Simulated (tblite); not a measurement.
**Run report: NbF₆, geometry relaxation**

NbF₆, multiplicity 2, computed with GFN2-xTB geometry optimisation, gas phase (tblite 0.8.0).

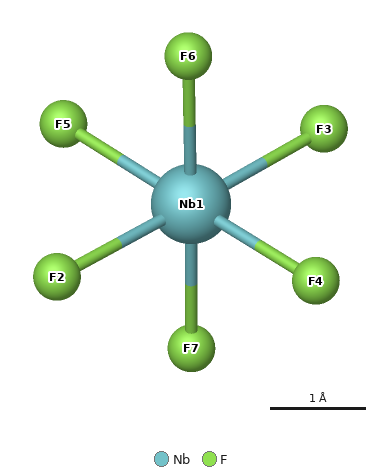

*The starting structure (ball-and-stick view, seen at a tilt; atoms are numbered from 1 in the order of the input). Sticks mark near contacts.*

## Input
```
{"job": {"kind": "relax", "xc": "GFN2-xTB", "basis": "xTB"}, "charge": 0, "multiplicity": 2}
Nb     0.017200    -0.004700    -0.013000
F     -0.025400     0.004500     1.893900
F      0.034900    -0.001100    -1.929200
F      1.924700     0.028900    -0.012000
F     -1.928500    -0.014900    -0.012200
F     -0.023200     1.925400    -0.011500
F      0.013700    -1.918500    -0.024300
```

The first line tells a small driver script what to run in tblite; the rest is the geometry in Å.

Command:
```bash
OMP_NUM_THREADS=1 python <driver script> task.json out
```

## The program's output
```
step      E/eV     max force
  0    -827.95771    0.730
  1    -827.99910    0.660
  2    -828.11549    0.301
  3    -828.12838    0.118
  4    -828.12925    0.077
  5    -828.12956    0.060
  6    -828.13007    0.047
  7    -828.13030    0.031
  8    -828.13043    0.035
  9    -828.13051    0.035
 10    -828.13061    0.024
 11    -828.13067    0.011
 12    -828.13068    0.007
```

## Trajectory as extended XYZ (Å, eV, eV/Å), 13 frames, from step=0 to step=12
```
7
Properties=species:S:1:pos:R:3:forces:R:3 step=0 energy=-827.95771
Nb    0.0172   -0.0047   -0.0130   -0.0160   0.0090  -0.0080
F    -0.0254    0.0045    1.8939    0.0470  -0.0130  -0.6950
F     0.0349   -0.0011   -1.9292   -0.0580   0.0140   0.7150
F     1.9247    0.0289   -0.0120   -0.7060  -0.0160   0.0370
F    -1.9285   -0.0149   -0.0122    0.7290   0.0100  -0.0450
F    -0.0232    1.9254   -0.0115    0.0040  -0.7200  -0.0170
F     0.0137   -1.9185   -0.0243    0.0000   0.7160   0.0140
7
Properties=species:S:1:pos:R:3:forces:R:3 step=1 energy=-827.99910
Nb    0.0170   -0.0046   -0.0131   -0.0270   0.0140  -0.0110
F    -0.0248    0.0043    1.8839    0.0450  -0.0130  -0.6110
F     0.0340   -0.0009   -1.9190   -0.0560   0.0140   0.6330
F     1.9146    0.0287   -0.0114   -0.6220  -0.0150   0.0360
F    -1.9181   -0.0148   -0.0129    0.6580   0.0090  -0.0440
F    -0.0231    1.9151   -0.0118    0.0030  -0.6440  -0.0160
F     0.0137   -1.9083   -0.0241    0.0000   0.6340   0.0140
7
Properties=species:S:1:pos:R:3:forces:R:3 step=2 energy=-828.11549
Nb    0.0135   -0.0028   -0.0146   -0.1100   0.0500  -0.0160
F    -0.0190    0.0027    1.8052    0.0220  -0.0080   0.3000
F     0.0268    0.0010   -1.8374   -0.0340   0.0110  -0.2800
F     1.8344    0.0268   -0.0068    0.2760  -0.0020   0.0300
F    -1.8332   -0.0136   -0.0186   -0.1540   0.0000  -0.0350
F    -0.0228    1.8321   -0.0139   -0.0060   0.2110  -0.0090
F     0.0137   -1.8265   -0.0223    0.0060  -0.2630   0.0090
7
Properties=species:S:1:pos:R:3:forces:R:3 step=3 energy=-828.12838
Nb    0.0132   -0.0027   -0.0144   -0.0760   0.0350  -0.0150
F    -0.0202    0.0030    1.8276    0.0290  -0.0090  -0.0060
F     0.0282    0.0006   -1.8602   -0.0380   0.0110   0.0270
F     1.8569    0.0272   -0.0076   -0.0300  -0.0070   0.0300
F    -1.8556   -0.0139   -0.0176    0.1120   0.0030  -0.0360
F    -0.0230    1.8546   -0.0134   -0.0020  -0.0720  -0.0110
F     0.0138   -1.8493   -0.0226    0.0050   0.0390   0.0100
7
Properties=species:S:1:pos:R:3:forces:R:3 step=4 energy=-828.12925
Nb    0.0121   -0.0022   -0.0146   -0.0690   0.0320  -0.0120
F    -0.0196    0.0028    1.8245    0.0280  -0.0090   0.0370
F     0.0274    0.0008   -1.8567   -0.0340   0.0100  -0.0200
F     1.8534    0.0271   -0.0070    0.0090  -0.0060   0.0290
F    -1.8509   -0.0138   -0.0182    0.0610   0.0010  -0.0340
F    -0.0230    1.8505   -0.0137   -0.0010  -0.0230  -0.0100
F     0.0138   -1.8456   -0.0224    0.0060  -0.0040   0.0100
7
Properties=species:S:1:pos:R:3:forces:R:3 step=5 energy=-828.12956
Nb    0.0105   -0.0015   -0.0149   -0.0540   0.0250  -0.0080
F    -0.0189    0.0026    1.8242    0.0270  -0.0090   0.0450
F     0.0266    0.0011   -1.8561   -0.0300   0.0080  -0.0340
F     1.8526    0.0269   -0.0064    0.0130  -0.0070   0.0260
F    -1.8484   -0.0138   -0.0190    0.0350   0.0000  -0.0310
F    -0.0230    1.8489   -0.0139    0.0010  -0.0040  -0.0080
F     0.0140   -1.8446   -0.0222    0.0070  -0.0140   0.0100
7
Properties=species:S:1:pos:R:3:forces:R:3 step=6 energy=-828.13007
Nb    0.0065    0.0004   -0.0156   -0.0120   0.0060   0.0020
F    -0.0170    0.0020    1.8258    0.0250  -0.0090   0.0390
F     0.0244    0.0017   -1.8567   -0.0180   0.0050  -0.0410
F     1.8522    0.0265   -0.0045    0.0000  -0.0070   0.0200
F    -1.8441   -0.0137   -0.0212   -0.0100  -0.0030  -0.0230
F    -0.0230    1.8468   -0.0145    0.0060   0.0220  -0.0050
F     0.0144   -1.8440   -0.0215    0.0110  -0.0140   0.0080
7
Properties=species:S:1:pos:R:3:forces:R:3 step=7 energy=-828.13030
Nb    0.0040    0.0015   -0.0160    0.0130  -0.0050   0.0060
F    -0.0156    0.0015    1.8280    0.0220  -0.0080   0.0210
F     0.0230    0.0021   -1.8584   -0.0110   0.0020  -0.0290
F     1.8527    0.0261   -0.0032   -0.0190  -0.0080   0.0150
F    -1.8426   -0.0137   -0.0228   -0.0240  -0.0040  -0.0180
F    -0.0229    1.8468   -0.0149    0.0080   0.0230  -0.0030
F     0.0148   -1.8447   -0.0210    0.0120  -0.0010   0.0070
7
Properties=species:S:1:pos:R:3:forces:R:3 step=8 energy=-828.13043
Nb    0.0030    0.0020   -0.0161    0.0210  -0.0090   0.0070
F    -0.0145    0.0011    1.8300    0.0190  -0.0060   0.0030
F     0.0220    0.0024   -1.8603   -0.0070   0.0010  -0.0130
F     1.8530    0.0258   -0.0022   -0.0320  -0.0070   0.0120
F    -1.8427   -0.0138   -0.0239   -0.0210  -0.0040  -0.0140
F    -0.0227    1.8476   -0.0152    0.0090   0.0130  -0.0020
F     0.0153   -1.8455   -0.0206    0.0110   0.0120   0.0060
7
Properties=species:S:1:pos:R:3:forces:R:3 step=9 energy=-828.13051
Nb    0.0027    0.0021   -0.0160    0.0190  -0.0070   0.0060
F    -0.0135    0.0008    1.8313    0.0150  -0.0050  -0.0070
F     0.0213    0.0025   -1.8617   -0.0050   0.0010  -0.0010
F     1.8525    0.0254   -0.0014   -0.0330  -0.0060   0.0090
F    -1.8431   -0.0139   -0.0249   -0.0130  -0.0040  -0.0110
F    -0.0224    1.8484   -0.0154    0.0080   0.0050  -0.0010
F     0.0157   -1.8457   -0.0203    0.0100   0.0170   0.0050
7
Properties=species:S:1:pos:R:3:forces:R:3 step=10 energy=-828.13061
Nb    0.0028    0.0022   -0.0157    0.0100  -0.0030   0.0030
F    -0.0118    0.0002    1.8324    0.0070  -0.0020  -0.0140
F     0.0202    0.0028   -1.8631   -0.0030   0.0010   0.0100
F     1.8510    0.0249   -0.0001   -0.0230  -0.0040   0.0040
F    -1.8436   -0.0142   -0.0264   -0.0040  -0.0030  -0.0060
F    -0.0218    1.8491   -0.0157    0.0060  -0.0030   0.0000
F     0.0166   -1.8453   -0.0197    0.0070   0.0150   0.0030
7
Properties=species:S:1:pos:R:3:forces:R:3 step=11 energy=-828.13067
Nb    0.0030    0.0021   -0.0155    0.0000   0.0010   0.0000
F    -0.0105   -0.0003    1.8326    0.0020   0.0000  -0.0110
F     0.0194    0.0030   -1.8636   -0.0010   0.0010   0.0110
F     1.8491    0.0244    0.0008   -0.0080  -0.0020   0.0000
F    -1.8437   -0.0144   -0.0275   -0.0010  -0.0020  -0.0030
F    -0.0213    1.8492   -0.0159    0.0040  -0.0040   0.0010
F     0.0173   -1.8445   -0.0192    0.0040   0.0070   0.0020
7
Properties=species:S:1:pos:R:3:forces:R:3 step=12 energy=-828.13068
Nb    0.0031    0.0021   -0.0154   -0.0040   0.0030  -0.0010
F    -0.0102   -0.0004    1.8322    0.0000   0.0000  -0.0060
F     0.0192    0.0030   -1.8633   -0.0010   0.0010   0.0070
F     1.8483    0.0242    0.0010    0.0010  -0.0020  -0.0010
F    -1.8436   -0.0145   -0.0278   -0.0020  -0.0020  -0.0020
F    -0.0211    1.8490   -0.0159    0.0030   0.0000   0.0010
F     0.0176   -1.8439   -0.0191    0.0030   0.0000   0.0010
```

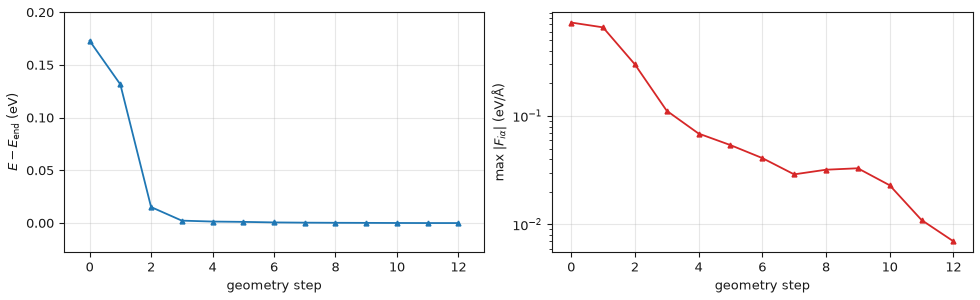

*Progress of the relaxation, step by step (steps are counted from 0).*

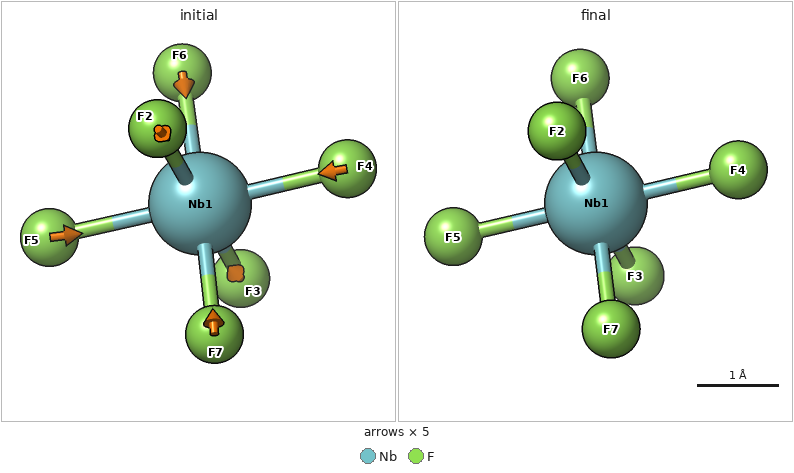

*Before (left) and after (right) the relaxation, at one scale (ball-and-stick view, seen at a tilt). The orange arrows give the displacements, magnified 5 times.*

The largest move after the best rigid fit is that of F5, 0.086 Å. Largest moves by element: F 0.086 Å, Nb 0.016 Å. Distances before and after: Nb1–F5 1.946 → 1.847 Å, Nb1–F6 1.931 → 1.847 Å, Nb1–F3 1.916 → 1.848 Å, Nb1–F2 1.907 → 1.848 Å. Over 12 geometry steps the energy falls by 0.173 eV. The largest force component goes from 0.73 to 0.007 eV/Å. (Atoms are counted from 1 in the order of the input.)

## Results in brief

```tsv
quantity	value
outcome	converged
total energy	−828.1307 eV
hardware	1 CPU thread, shared host
peak memory	0.28 GiB
```

Run time: the GFN2-xTB geometry optimisation behind this (7 atoms in its input) took 0.07 s (wall time) on one thread of Arm Neoverse V2. The machine was shared with other jobs.
